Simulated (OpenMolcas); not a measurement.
Ni²⁺ complex: multiconfigurational calculation

- system: Ni²⁺ with 6 ligands (F; octahedron, 2.137 Å), embedded in LiF by model potentials and point charges, whose field is part of the energies.
- method: state-averaged SS-CASPT2, IPEA shift 0.25, imaginary shift 0.1 hartree, closed shells 3s 3p of the metal and the valence shells of the ligands correlated, active space 8 electrons in the shell 3d, basis ANO-RCC-VDZP on the metal and ANO-RCC-VDZP on the ligands, DKH2 scalar Hamiltonian, spin-orbit coupling by RASSI with atomic mean-field integrals (OpenMolcas)

Input:
```
&GATEWAY
Basis set
Ni.ANO-RCC-VDZP.
Ni1 0.0 0.0 0.0 Angstrom
End of basis
Basis set
F.ANO-RCC-VDZP.
L1 2.137000 0.000000 0.000000 Angstrom
L2 0.000000 2.137000 0.000000 Angstrom
L3 0.000000 0.000000 2.137000 Angstrom
End of basis
Basis set
Li.EMB-AIMP.Seijo.0s.0s.ECP.LiF.
PseudoCharge
* 67 symmetry-unique lattice sites within 7.6 angstrom
End of basis
Basis set
F.EMB-AIMP.Seijo.0s.0s.ECP.LiF.
PseudoCharge
* 55 symmetry-unique lattice sites within 7.6 angstrom
End of basis
Symmetry
XYZ
AngMom=0.0 0.0 0.0
AMFI
RICD
XField
973 Angstrom 0
* Evjen-weighted lattice charges
&SEWARD
&RASSCF
FileOrb=start.orb
Symmetry=1
Spin=3
nActEl=8 0 0
Inactive=18 21
Ras2=5 0
CIRoot=10 10 1
SDav=10
CIMx=300
Iter=150 100
PrWF=0.3
OrbListing=Nothing
MaxOrb=0
LevShft=1.0
>>> COPY $Project.JobIph JOB001
&RASSCF
FileOrb=start.orb
Symmetry=1
Spin=1
nActEl=8 0 0
Inactive=18 21
Ras2=5 0
CIRoot=15 15 1
SDav=15
CIMx=300
Iter=150 100
PrWF=0.3
OrbListing=Nothing
MaxOrb=0
LevShft=1.0
>>> COPY $Project.JobIph JOB002
&RASSI
NrOfJobIphs=2 10 15
1 2 3 4 5 6 7 8 9 10
1 2 3 4 5 6 7 8 9 10 11 12 13 14 15
IphNames
JOB001
JOB002
EJob
SpinOrbit
DIPRint=1.0
SOCoupling=1000.0
Subsets=2
Property=9
'ANGMOM' 1 'ANGMOM' 2 'ANGMOM' 3 'MLTPL  1' 1 'MLTPL  1' 2 'MLTPL  1' 3
'AMFI' 1 'AMFI' 2 'AMFI' 3
SOProperty=3
'ANGMOM' 1 'ANGMOM' 2 'ANGMOM' 3
>>> COPY JOB001 $Project.JobIph
&CASPT2
Multistate=10 1 2 3 4 5 6 7 8 9 10
NoMult
Frozen=5 6
IPEA=0.25
Imaginary=0.1
MaxIter=60
WThr=0.0 0.3 0.05
PrWF=0.5
NoMix
>>> COPY JOB002 $Project.JobIph
&CASPT2
Multistate=15 1 2 3 4 5 6 7 8 9 10 11 12 13 14 15
NoMult
Frozen=5 6
IPEA=0.25
Imaginary=0.1
MaxIter=60
WThr=0.0 0.3 0.05
PrWF=0.5
NoMix
```

The file start.orb holds starting orbitals from an earlier step. A driver script formed the levels outside the program, from RASSI's spin-orbit matrix and the CASPT2 energies (for multi-state variants, the effective Hamiltonian), averaged over the components of each term or state. The log and the time are those of the CASPT2 step.

Hardware: 1 thread of Intel Xeon @ 2.90GHz (Ice Lake), 16 GiB of memory available, shared host.

Run as:
```bash
OMP_NUM_THREADS=1 MOLCAS_MEM=2457 MOLCAS_PROJECT=a pymolcas a.inp > a.log  # once for each step of the input, in one work folder
```

The program's output (extracts):
```
--- CASPT2 ---
Orbital specifications:
      -----------------------

      Symmetry species                           1   2
                                                ag  au
      Frozen orbitals                            5   6
      Inactive orbitals                         13  15
      Active orbitals                            5   0
      Secondary orbitals                        34  40
      Deleted orbitals                           0   0
      Number of basis functions                 57  61
Type of calculation                        SS-CASPT2
      Fock operator                              state-specific
      IPEA shift                                 0.25
      Real shift                                 0.00
      Imaginary shift                            0.10
      The input orbitals will be transformed to quasi-canonical
Reference energy:       -2119.1495852699
      E2 (Non-variational):      -1.6782728663
      Shift correction:          -0.0008764273
      E2 (Variational):          -1.6791492936
      Total energy:           -2120.8287345635
      Residual norm:              0.0000003504
      Reference weight:           0.74325
      Contributions to the CASPT2 correlation energy
      Active & Virtual Only:         -0.2308401564
      One Inactive Excited:          -0.2289695994
      Two Inactive Excited:          -1.2184631104
Reference energy:       -2119.1224636892
      E2 (Non-variational):      -1.6685151898
      Shift correction:          -0.0008588384
      E2 (Variational):          -1.6693740282
      Total energy:           -2120.7918377173
      Residual norm:              0.0000003438
      Reference weight:           0.74539
      Contributions to the CASPT2 correlation energy
      Active & Virtual Only:         -0.2279153103
      One Inactive Excited:          -0.2279086778
      Two Inactive Excited:          -1.2126912017
::    CASPT2 Root  1     Total energy:  -2120.82873456
::    CASPT2 Root  2     Total energy:  -2120.79183772
::    CASPT2 Root  3     Total energy:  -2120.79210547
::    CASPT2 Root  4     Total energy:  -2120.79183824
::    CASPT2 Root  5     Total energy:  -2120.77026008
::    CASPT2 Root  6     Total energy:  -2120.77029496
::    CASPT2 Root  7     Total energy:  -2120.77027117
::    CASPT2 Root  8     Total energy:  -2120.71385443
::    CASPT2 Root  9     Total energy:  -2120.71387923
::    CASPT2 Root 10     Total energy:  -2120.71391982
--- CASPT2 ---
Orbital specifications:
      -----------------------

      Symmetry species                           1   2
                                                ag  au
      Frozen orbitals                            5   6
      Inactive orbitals                         13  15
      Active orbitals                            5   0
      Secondary orbitals                        34  40
      Deleted orbitals                           0   0
      Number of basis functions                 57  61
Type of calculation                        SS-CASPT2
      Fock operator                              state-specific
      IPEA shift                                 0.25
      Real shift                                 0.00
      Imaginary shift                            0.10
      The input orbitals will be transformed to quasi-canonical
Reference energy:       -2119.0667577886
      E2 (Non-variational):      -1.6982327266
      Shift correction:          -0.0009544507
      E2 (Variational):          -1.6991871773
      Total energy:           -2120.7659449659
      Residual norm:              0.0000003593
      Reference weight:           0.73860
      Contributions to the CASPT2 correlation energy
      Active & Virtual Only:         -0.2346347943
      One Inactive Excited:          -0.2379440172
      Two Inactive Excited:          -1.2256539150
Reference energy:       -2119.0667577885
      E2 (Non-variational):      -1.6982574536
      Shift correction:          -0.0009543462
      E2 (Variational):          -1.6992117999
      Total energy:           -2120.7659695884
      Residual norm:              0.0000003629
      Reference weight:           0.73861
      Contributions to the CASPT2 correlation energy
      Active & Virtual Only:         -0.2346480996
      One Inactive Excited:          -0.2379551156
      Two Inactive Excited:          -1.2256542384
::    CASPT2 Root  1     Total energy:  -2120.76594497
::    CASPT2 Root  2     Total energy:  -2120.76596959
::    CASPT2 Root  3     Total energy:  -2120.73152081
::    CASPT2 Root  4     Total energy:  -2120.73150218
::    CASPT2 Root  5     Total energy:  -2120.73154018
::    CASPT2 Root  6     Total energy:  -2120.71820698
::    CASPT2 Root  7     Total energy:  -2120.69563865
::    CASPT2 Root  8     Total energy:  -2120.69590083
::    CASPT2 Root  9     Total energy:  -2120.69578200
::    CASPT2 Root 10     Total energy:  -2120.66991511
::    CASPT2 Root 11     Total energy:  -2120.67011993
::    CASPT2 Root 12     Total energy:  -2120.66848331
::    CASPT2 Root 13     Total energy:  -2120.66848275
::    CASPT2 Root 14     Total energy:  -2120.66846450
::    CASPT2 Root 15     Total energy:  -2120.56177079
```

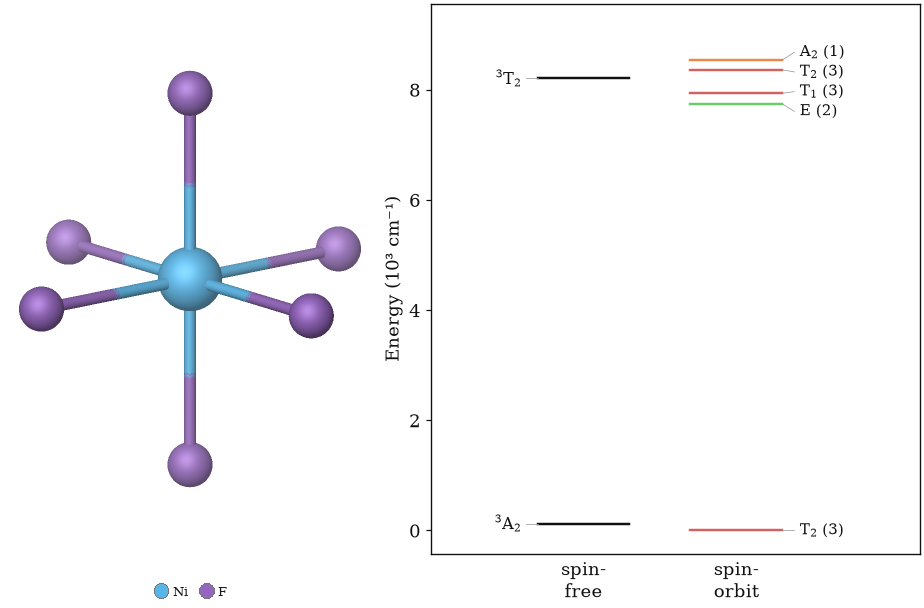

**Figure 1.** Ni²⁺ (3d⁸) as a dopant in LiF, a cluster with its 6 nearest F⁻ at 2.137 Å (octahedron) embedded in model potentials and point charges; the geometry was set, not optimised, and its levels. Labels give the representation in O, Td, D4 or D3 as the site allows (double group for half-integer spin) where it could be assigned and, in brackets, the degeneracy; spin-free states, where drawn, share the zero of the spin-orbit levels. The ground level is T₂, 3-fold degenerate, 100 % from states of spin multiplicity 3. The next level lies at 7,740 cm⁻¹ (E). The lowest spin-free state is ³A₂, from the free-ion F term; of the same spin there follows at 8,080 cm⁻¹ (³T₂) above it.

Results in brief:

- outcome: converged
- energy of the lowest spin-free term: −2120.82873 hartree
- energy of the lowest spin-orbit level: −2120.82931 hartree
- CASPT2 correlation energy: −1.6791 hartree
- largest spread among components of a term: 58.8 cm⁻¹
- lowest reference weight: 0.725
- wall time: 54 s
- peak memory: 0.18 GiB

Notes:

The components of ³T2, which symmetry makes degenerate, are split by 59 cm⁻¹ in CASPT2, and those of 1 more by over 50 cm⁻¹. This is an artefact; the levels of such states rest on averages and are uncertain by about as much. Limits: with a single d shell and no ligand orbitals active, the ligand field and the g values of a late 3d ion can be well off; the geometry is set by hand, with no relaxation.
